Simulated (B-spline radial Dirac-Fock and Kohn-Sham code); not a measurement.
Atomic No, M3 (3p3/2) edge at 5689.0 eV (a computed orbital energy). Computed with a B-spline radial code: the first Born approximation on oscillator strengths in a Dirac–Hartree–Slater potential with a Latter tail, continuum alone (no white lines or fine structure).

Before looking at the plot, say what to expect. Its caption: Energy-differential cross section of an inner-shell edge in electron energy loss, for the beam voltage and collection angle in the key.

The spectrum shows a saw-tooth edge that is largest at threshold: 0.012 b/eV just above threshold, 0.012 b/eV at most and 0.0055 b/eV 300 eV higher, for 300 kV, 5 mrad. Integrated over the first 100 eV that is 0.687 b.

Here it is:

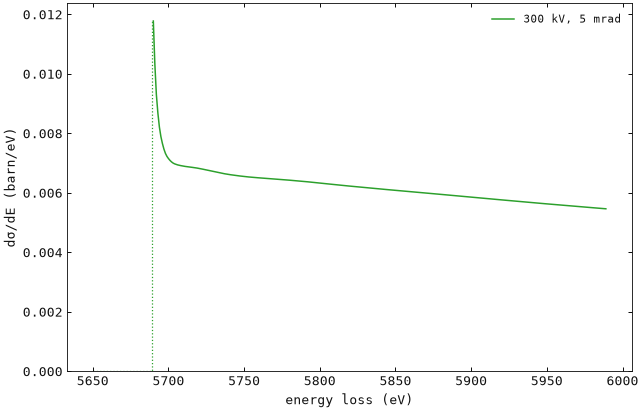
